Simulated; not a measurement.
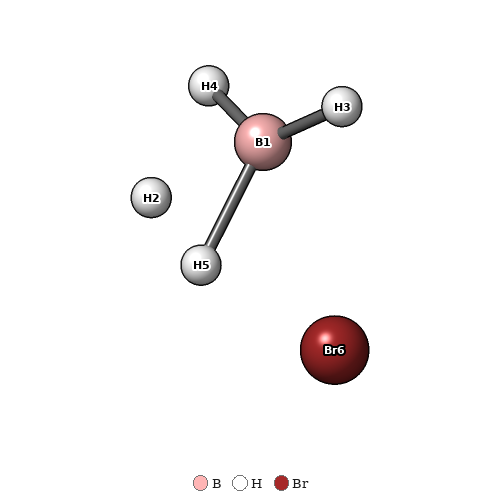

The system is the reacting system BBrH₄ (fragments BH₃ + BrH where the first distance is long, BBrH₂ + H₂ where the second is long); the picture shows the reference structure. The first coordinate is: distance B1–Br6 (bond that forms); the second: distance B1–H2 (bond that breaks). Relaxed at each point: all other coordinates. The grid has 11 × 11 points. Points are written as (first, second). Energies are in eV, from a guessed transition structure relaxed with its forming and breaking bonds held. Energies and slopes of some neighbouring points disagree (a jump in structure or state, or too coarse a mesh). The reference is spin-restricted, so regions where a bond is pulled apart into radicals lie too high. Level of theory: RKS PBE0-D4/def2-TZVP.

Its coordinates:

```xyz
6

B     0.3921    0.0491   -0.3316
H    -1.0806    0.1321   -0.6696
H     0.7798    1.1584   -0.4570
H     0.7423   -0.9701   -0.8165
H    -0.9044   -0.0314    0.2801
Br    0.0708   -0.3381    1.9946
```

Range: distance B1–Br6 (bond that forms) from 1.836 to 3.336 Å; distance B1–H2 (bond that breaks) from 1.035 to 2.535 Å.

Q: Predict the map.

A: The lowest grid point is at (1.920 Å, 2.535 Å), −0.85 eV from a guessed transition structure relaxed with its forming and breaking bonds held. It lies in a valley that leaves the map towards separated partners. Some other grid points that lie below all their computed neighbours, which need not make them true minima: (2.467 Å, 1.236 Å) (0.56 eV higher). The highest grid point, (3.336 Å, 2.535 Å), lies 3.63 eV above the lowest.

```
second ↓, first →  1.836  1.920  2.037  2.169  2.313  2.467  2.628  2.796  2.971  3.151  3.336
            2.535  −0.82  −0.85  −0.71  −0.39   0.04   0.53   1.03   1.52   1.98   2.40   2.78
            2.350  −0.81  −0.84  −0.70  −0.40   0.02   0.50   0.99   1.46   1.92   2.33   2.70
            2.170  −0.78  −0.82  −0.69  −0.40   0.00   0.46   0.93   1.39   1.82   2.22   2.58
            1.995  −0.74  −0.79  −0.68  −0.42  −0.04   0.39   0.84   1.28   1.70   2.22   2.28
            1.827  −0.69  −0.76  −0.68  −0.45  −0.10   0.31   0.73   1.14   1.59   1.66   1.70
            1.666  −0.63  −0.73  −0.70  −0.50  −0.18   0.20   0.59   0.97   1.04   1.08   1.12
            1.512  −0.57  −0.71  −0.71  −0.54  −0.25   0.08   0.41   0.48   0.51   0.54   0.57
            1.368  −0.49  −0.65  −0.67  −0.53  −0.28   0.00   0.06   0.01   0.05   0.08   0.12
            1.236  −0.28  −0.46  −0.50  −0.38  −0.18  −0.30  −0.27  −0.24  −0.20  −0.16  −0.13
            1.119   0.12  −0.06  −0.11  −0.02   0.06  −0.23  −0.21  −0.18  −0.14  −0.11  −0.07
            1.035   0.67   0.48   0.42   0.49   0.10   0.10   0.12   0.15   0.18   0.22   0.25
```

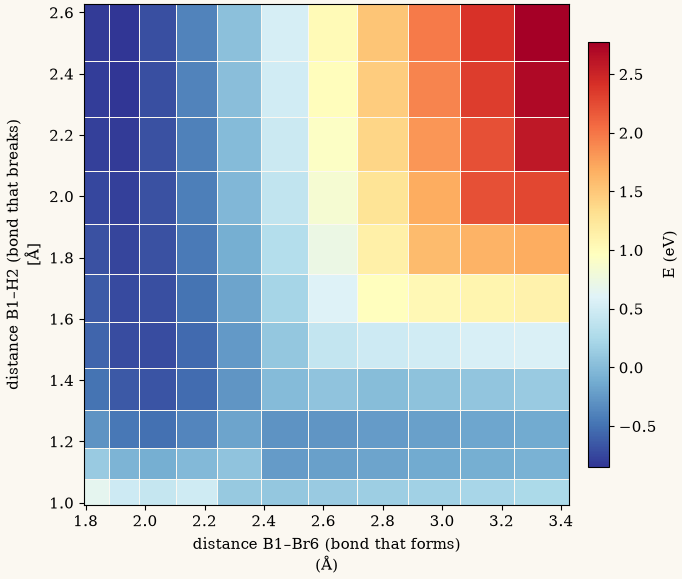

In the figure: one coloured cell a grid point.

Time for the 121 points that were run: 20 min on 1 thread of Arm Neoverse V2, with other jobs on the host.
